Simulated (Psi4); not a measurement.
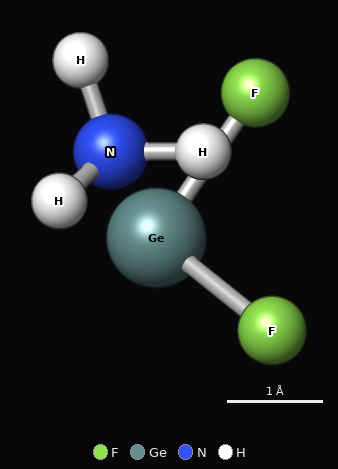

*The structure (ball-and-stick view, seen at a tilt). Sticks mark near contacts.*

Bond lengths as drawn: F–Ge 1.85 Å and H–N 1.01 to 1.02 Å.

**GeNH3F2: interaction calculation (part 1 of 3)**

- system: GeNH3F2, SMILES [F][Ge][F].N
- method: MP2/3-21G, RHF (Psi4 1.11)

The geometry comes from this level: GFN2-xTB.

### Input (input.inp)
```
memory 1.6 GB

molecule geom {
  0 1
  F      0.282250    -1.738010    -1.071350
  Ge     0.002180    -1.450590     0.734650
  F     -1.749210    -0.889020     0.537000
  --
  0 1
  N      0.381910     0.792930     0.075540
  H     -0.115880     1.465880     0.646720
  H      1.317230     1.128730    -0.120550
  H     -0.118470     0.690070    -0.802010
  symmetry c1
  no_reorient
  no_com
}

set freeze_core true
set df_basis_scf def2-universal-jkfit

energy_value, wavefunction = energy('mp2/3-21G', bsse_type=['cp', 'nocp'], return_wfn=True)
```

Machine: 1 thread of Intel Xeon (Granite Rapids), 64 GiB of memory available, shared host.

Launch command:
```bash
psi4 -i input.inp -o input.out -n 1
```

### Output
```
Psi4 1.11 release

  //>>>>>>>>>>>>>>>>>>>>>>>>>>>>>>>>>>>//
  //   ManyBody Setup: N-Body Levels 2 //
  //<<<<<<<<<<<<<<<<<<<<<<<<<<<<<<<<<<<//

    Model chemistry "(auto)" (§A):          5
        Number of 1-body computations:      4 (nocp: 2, cp: 2, vmfc_compute: 0)
        Number of 2-body computations:      1 (nocp: 1, cp: 1, vmfc_compute: 0)

    -----------------------------------------------------------------------
                               Psi4 1.11 release

    h
    h
    h

    -----------------------------------------------------------------------

    Memory:     1.5 GiB
    Threads:    1
                ecpint, einsums, f̶o̶r̶t̶e̶, gauxc, gcp, g̶d̶m̶a̶, geometric, g̶p̶u̶_̶d̶f̶c̶c̶,
                i̶n̶t̶e̶g̶r̶a̶t̶o̶r̶x̶x̶, i̶p̶i̶, libefp, m̶d̶i̶, m̶p̶2̶d̶, m̶r̶c̶c̶, ooo,
                o̶p̶e̶n̶f̶e̶r̶m̶i̶o̶n̶p̶s̶i̶4̶, pcmsolver, p̶s̶i̶4̶f̶o̶c̶k̶c̶i̶, p̶s̶i̶x̶a̶s̶,
                p̶y̶e̶i̶n̶s̶u̶m̶s̶, r̶e̶s̶p̶, s̶i̶m̶i̶n̶t̶, s̶n̶s̶m̶p̶2̶,
                v̶2̶r̶d̶m̶_̶c̶a̶s̶s̶c̶f̶

    SCF Algorithm Type (re)set to DF.

   => Loading Basis Set <=

    Name: 3-21G
    Role: ORBITAL
    Keyword: BASIS

         ---------------------------------------------------------
                                   SCF
                              RHF Reference
                        1 Threads,   1525 MiB Core
         ---------------------------------------------------------

  ==> Geometry <==

    Molecular point group: c1
    Full point group: C1

    Geometry (in Bohr), charge = 0, multiplicity = 1:

       Center              X                  Y                   Z               Mass
    ------------   -----------------  -----------------  -----------------  -----------------
         F            0.533375198911    -3.284362903307    -2.024558084509    18.998403162730
         GE           0.004119602954    -2.741217820328     1.388287298068    73.921177761000
         F           -3.305527835912    -1.680004320055     1.014782929371    18.998403162730

  Running in c1 symmetry.

  Rotational constants: A =      0.15664  B =      0.05932  C =      0.05305 [cm^-1]
  Rotational constants: A =   4695.82877  B =   1778.43994  C =   1590.46553 [MHz]
  Nuclear repulsion =  180.486695710166373

  Charge       = 0
  Multiplicity = 1
  Electrons    = 50
  Nalpha       = 25
  Nbeta        = 25

  ==> Algorithm <==

  SCF Algorithm Type is DF.
  DIIS enabled.
  MOM disabled.
  Fractional occupation disabled.
  Guess Type is SAD.
  Energy threshold   = 1.00e-08
  Density threshold  = 1.00e-08
  Integral threshold = 1.00e-12

  ==> Primary Basis <==

  Basis Set: 3-21G
    Blend: 3-21G
    Number of shells: 20
    Number of basis functions: 41
    Number of Cartesian functions: 41
    Spherical Harmonics?: false
    Max angular momentum: 2

   => Loading Basis Set <=

    Name: DEF2-UNIVERSAL-JKFIT
    Role: JKFIT
    Keyword: DF_BASIS_SCF

  ==> Integral Setup <==

  DFHelper Memory: AOs need 0.010 GiB; user supplied 1.118 GiB.
  SCF_SUBTYPE=INCORE selected. In-core MEM_DF algorithm will be used.
  Using in-core AOs.

  ==> MemDFJK: Density-Fitted J/K Matrices <==

    J tasked:                   Yes
    K tasked:                   Yes
    wK tasked:                   No
    Memory [MiB]:              1144
    Algorithm:                 Core
    Schwarz Cutoff:           1E-12
    Mask sparsity (%):       2.2606
    Fitting Condition:        1E-10

   => Auxiliary Basis Set <=

  Basis Set: DEF2-UNIVERSAL-JKFIT
    Blend: DEF2-UNIVERSAL-JKFIT
    Number of shells: 110
    Number of basis functions: 557
    Number of Cartesian functions: 557
    Spherical Harmonics?: false
    Max angular momentum: 5

  Minimum eigenvalue in the overlap matrix is 1.3080701977E-02.
  Reciprocal condition number of the overlap matrix is 3.9593307952E-03.
    Using symmetric orthogonalization.

  ==> Pre-Iterations <==

  SCF Guess: Superposition of Atomic Densities via on-the-fly atomic UHF (no occupation information).

   -------------------------
    Irrep   Nso     Nmo
   -------------------------
     A         41      41
   -------------------------
    Total      41      41
   -------------------------

  ==> Iterations <==

                           Total Energy        Delta E     RMS |[F,P]|

   @DF-RHF iter SAD: -2257.94256015260589   -2.25794e+03   0.00000e+00
   @DF-RHF iter   1: -2263.05027463702163   -5.10771e+00   1.99655e-02 DIIS/ADIIS
   @DF-RHF iter   2: -2263.23028519288118   -1.80011e-01   1.22486e-03 DIIS/ADIIS
   @DF-RHF iter   3: -2263.23258369971290   -2.29851e-03   4.74335e-04 DIIS/ADIIS
   @DF-RHF iter   4: -2263.23279163532243   -2.07936e-04   1.90790e-04 DIIS/ADIIS
   @DF-RHF iter   5: -2263.23283564909843   -4.40138e-05   3.83484e-05 DIIS
   @DF-RHF iter   6: -2263.23283990171694   -4.25262e-06   9.95256e-06 DIIS
   @DF-RHF iter   7: -2263.23284025177281   -3.50056e-07   1.55144e-06 DIIS
   @DF-RHF iter   8: -2263.23284026014971   -8.37690e-09   2.25987e-07 DIIS
   @DF-RHF iter   9: -2263.23284026025476   -1.05047e-10   9.07944e-08 DIIS
   @DF-RHF iter  10: -2263.23284026026113   -6.36646e-12   2.54098e-08 DIIS
   @DF-RHF iter  11: -2263.23284026026295   -1.81899e-12   4.47029e-09 DIIS
  Energy and wave function converged.

  ==> Post-Iterations <==

    Orbital Energies [Eh]
    ---------------------

    Doubly Occupied:

       1A   -402.778785     2A    -52.002330     3A    -46.010521
       4A    -46.009610     5A    -46.009174     6A    -26.080229
       7A    -26.079731     8A     -7.216180     9A     -5.172311
      10A     -5.166576    11A     -5.164054    12A     -1.624942
      13A     -1.622914    14A     -1.619643    15A     -1.616391
      16A     -1.610400    17A     -1.484571    18A     -1.463336
      19A     -0.693023    20A     -0.585289    21A     -0.577623
      22A     -0.572982    23A     -0.549706    24A     -0.544013
      25A     -0.421241

    Virtual:

      26A      0.011629    27A      0.121582    28A      0.177737
      29A      0.364320    30A      0.413399    31A      0.490089
      32A      0.493581    33A      2.263208    34A      2.263258
      35A      2.316182    36A      2.327685    37A      2.409168
      38A      2.479533    39A      3.516233    40A      3.750901
      41A      8.567386

    Final Occupation by Irrep:
              A
    DOCC [    25 ]
    NA   [    25 ]
    NB   [    25 ]

  @DF-RHF Final Energy: -2263.23284026026295

   => Energetics <=

    Nuclear Repulsion Energy =            180.4866957101663729
    One-Electron Energy =               -3522.0879249683721355
    Two-Electron Energy =                1078.3683889979429296
    Total Energy =                      -2263.2328402602629467

Computation Completed

Properties will be evaluated at   0.000000,   0.000000,   0.000000 [a0]

Properties computed using the SCF density matrix

 Multipole Moments:

 ------------------------------------------------------------------------------------
     Multipole            Electronic (a.u.)      Nuclear  (a.u.)        Total (a.u.)
 ------------------------------------------------------------------------------------

 L = 1.  Multiply by 2.5417464519 to convert [e a0] to [Debye]
 Dipole X            :         25.6264849          -24.8175464            0.8089384
 Dipole Y            :        132.2475921         -132.3982753           -0.1506831
 Dipole Z            :        -34.2351752           35.3372171            1.1020419
 Magnitude           :                                                    1.3753484

 ------------------------------------------------------------------------------------

	total time  =          0 seconds =       0.00 minutes

  //>>>>>>>>>>>>>>>>>>>>>>>>>>>>>>>>>>>//
  //               DFMP2               //
  //<<<<<<<<<<<<<<<<<<<<<<<<<<<<<<<<<<<//

   => Loading Basis Set <=

    Name: (3-21G AUX)
    Role: RIFIT
    Keyword: DF_BASIS_MP2

	 --------------------------------------------------------
	                          DF-MP2
	      2nd-Order Density-Fitted Moller-Plesset Theory
	              RMP2 Wavefunction,   1 Threads

	 --------------------------------------------------------

   => Auxiliary Basis Set <=

  Basis Set: (3-21G AUX)
    Blend: DEF2-SVP-RI
    Number of shells: 65
    Number of basis functions: 223
    Number of Cartesian functions: 274
    Spherical Harmonics?: true
    Max angular momentum: 4

	 --------------------------------------------------------
	                 NBF =    41, NAUX =   223
	 --------------------------------------------------------
	   CLASS    FOCC     OCC    AOCC    AVIR     VIR    FVIR
	   PAIRS      11      25      14      16      16       0
	 --------------------------------------------------------

	-----------------------------------------------------------
	 ==================> DF-MP2 Energies <====================
	-----------------------------------------------------------
	 Reference Energy          =   -2263.2328402602629467 [Eh]
	 Singles Energy            =      -0.0000000000000000 [Eh]
	 Same-Spin Energy          =      -0.0758765794322946 [Eh]
	 Opposite-Spin Energy      =      -0.2123887383304381 [Eh]
	 Correlation Energy        =      -0.2882653177627327 [Eh]
	 Total Energy              =   -2263.5211055780255265 [Eh]
	-----------------------------------------------------------
	 ================> DF-SCS-MP2 Energies <==================
	-----------------------------------------------------------
	 SCS Same-Spin Scale       =       0.3333333333333333 [-]
	 SCS Opposite-Spin Scale   =       1.2000000000000000 [-]
	 SCS Same-Spin Energy      =      -0.0252921931440982 [Eh]
	 SCS Opposite-Spin Energy  =      -0.2548664859965257 [Eh]
	 SCS Correlation Energy    =      -0.2801586791406239 [Eh]
	 SCS Total Energy          =   -2263.5129989394035874 [Eh]
	-----------------------------------------------------------

	total time  =          1 seconds =       0.02 minutes

    Psi4 run time: 0:00:00.67

    -----------------------------------------------------------------------
                               Psi4 1.11 release

    h
    h
    h

    -----------------------------------------------------------------------

    Memory:     1.5 GiB
    Threads:    1
                ecpint, einsums, f̶o̶r̶t̶e̶, gauxc, gcp, g̶d̶m̶a̶, geometric, g̶p̶u̶_̶d̶f̶c̶c̶,
                i̶n̶t̶e̶g̶r̶a̶t̶o̶r̶x̶x̶, i̶p̶i̶, libefp, m̶d̶i̶, m̶p̶2̶d̶, m̶r̶c̶c̶, ooo,
                o̶p̶e̶n̶f̶e̶r̶m̶i̶o̶n̶p̶s̶i̶4̶, pcmsolver, p̶s̶i̶4̶f̶o̶c̶k̶c̶i̶, p̶s̶i̶x̶a̶s̶,
                p̶y̶e̶i̶n̶s̶u̶m̶s̶, r̶e̶s̶p̶, s̶i̶m̶i̶n̶t̶, s̶n̶s̶m̶p̶2̶,
                v̶2̶r̶d̶m̶_̶c̶a̶s̶s̶c̶f̶

    SCF Algorithm Type (re)set to DF.

  ==> Geometry <==

    Molecular point group: c1
    Full point group: C1

    Geometry (in Bohr), charge = 0, multiplicity = 1:

       Center              X                  Y                   Z               Mass
    ------------   -----------------  -----------------  -----------------  -----------------
         N            0.721705304574     1.498420536659     0.142749911517    14.003074004430
         H           -0.218981463418     2.770111732786     1.222123679856     1.007825032230
         H            2.489203944237     2.132990569588    -0.227806484424     1.007825032230
         H           -0.223875854083     1.304043307395    -1.515579249878     1.007825032230

  Running in c1 symmetry.

  Rotational constants: A =      7.37210  B =      1.03221  C =      1.00250 [cm^-1]
  Rotational constants: A = 221009.96900  B =  30944.91910  C =  30054.24736 [MHz]
  Nuclear repulsion =   11.922094571105205

  Charge       = 0
  Multiplicity = 1
  Electrons    = 10
  Nalpha       = 5
  Nbeta        = 5

  ==> Primary Basis <==

  Basis Set: 3-21G
    Blend: 3-21G
    Number of shells: 11
    Number of basis functions: 15
    Number of Cartesian functions: 15
    Spherical Harmonics?: false
    Max angular momentum: 1

  ==> Integral Setup <==

  DFHelper Memory: AOs need 0.001 GiB; user supplied 1.118 GiB.
  SCF_SUBTYPE=INCORE selected. In-core MEM_DF algorithm will be used.
  Using in-core AOs.

  ==> MemDFJK: Density-Fitted J/K Matrices <==

    J tasked:                   Yes
    K tasked:                   Yes
    wK tasked:                   No
    Memory [MiB]:              1144
    Algorithm:                 Core
    Schwarz Cutoff:           1E-12
    Mask sparsity (%):       0.0000
    Fitting Condition:        1E-10

   => Auxiliary Basis Set <=

  Basis Set: DEF2-UNIVERSAL-JKFIT
    Blend: DEF2-UNIVERSAL-JKFIT
    Number of shells: 43
    Number of basis functions: 153
    Number of Cartesian functions: 153
    Spherical Harmonics?: false
    Max angular momentum: 4

  Minimum eigenvalue in the overlap matrix is 7.0669116597E-02.
  Reciprocal condition number of the overlap matrix is 1.9460639346E-02.
    Using symmetric orthogonalization.

  ==> Pre-Iterations <==

  SCF Guess: Superposition of Atomic Densities via on-the-fly atomic UHF (no occupation information).

   -------------------------
    Irrep   Nso     Nmo
   -------------------------
     A         15      15
   -------------------------
    Total      15      15
   -------------------------

  ==> Iterations <==

                           Total Energy        Delta E     RMS |[F,P]|

   @DF-RHF iter SAD:   -55.40551446997461   -5.54055e+01   0.00000e+00
   @DF-RHF iter   1:   -55.81563404890430   -4.10120e-01   2.24780e-02 DIIS/ADIIS
   @DF-RHF iter   2:   -55.86192658608046   -4.62925e-02   1.06825e-02 DIIS/ADIIS
   @DF-RHF iter   3:   -55.87114877412078   -9.22219e-03   1.22571e-03 DIIS/ADIIS
   @DF-RHF iter   4:   -55.87143337098051   -2.84597e-04   1.61817e-04 DIIS/ADIIS
   @DF-RHF iter   5:   -55.87143852376605   -5.15279e-06   2.22489e-05 DIIS
   @DF-RHF iter   6:   -55.87143869068334   -1.66917e-07   5.21982e-06 DIIS
   @DF-RHF iter   7:   -55.87143870515340   -1.44701e-08   1.06759e-06 DIIS
   @DF-RHF iter   8:   -55.87143870564259   -4.89187e-10   1.08893e-07 DIIS
   @DF-RHF iter   9:   -55.87143870564422   -1.63425e-12   9.48120e-09 DIIS
  Energy and wave function converged.

  ==> Post-Iterations <==

    Final Occupation by Irrep:
              A
    DOCC [     5 ]
    NA   [     5 ]
    NB   [     5 ]

  @DF-RHF Final Energy:   -55.87143870564422

   => Energetics <=

    Nuclear Repulsion Energy =             11.9220945711052053
    One-Electron Energy =                 -99.2046171376771326
    Two-Electron Energy =                  31.4110838609277074
    Total Energy =                        -55.8714387056442234

Computation Completed

Properties will be evaluated at   0.000000,   0.000000,   0.000000 [a0]

Properties computed using the SCF density matrix

 Multipole Moments:

 ------------------------------------------------------------------------------------
     Multipole            Electronic (a.u.)      Nuclear  (a.u.)        Total (a.u.)
 ------------------------------------------------------------------------------------

 L = 1.  Multiply by 2.5417464519 to convert [e a0] to [Debye]
 Dipole X            :         -7.1391366            7.0982838           -0.0408529
 Dipole Y            :        -15.9953854           16.6960894            0.7007040
 Dipole Z            :         -0.8582387            0.4779873           -0.3802514
 Magnitude           :                                                    0.7982770

 ------------------------------------------------------------------------------------

	total time  =          0 seconds =       0.00 minutes

  //>>>>>>>>>>>>>>>>>>>>>>>>>>>>>>>>>>>//
  //               DFMP2               //
  //<<<<<<<<<<<<<<<<<<<<<<<<<<<<<<<<<<<//

   => Auxiliary Basis Set <=

  Basis Set: (3-21G AUX)
    Blend: DEF2-SVP-RI
    Number of shells: 34
    Number of basis functions: 90
    Number of Cartesian functions: 100
    Spherical Harmonics?: true
    Max angular momentum: 3

	 --------------------------------------------------------
	                 NBF =    15, NAUX =    90
	 --------------------------------------------------------
	   CLASS    FOCC     OCC    AOCC    AVIR     VIR    FVIR
	   PAIRS       1       5       4      10      10       0
	 --------------------------------------------------------
```

Timing: the Psi4 run behind this (7 atoms in its input) took 5.4 s on one thread of Intel Xeon 6975P-C (Granite Rapids). The machine was shared, so the time is rough.
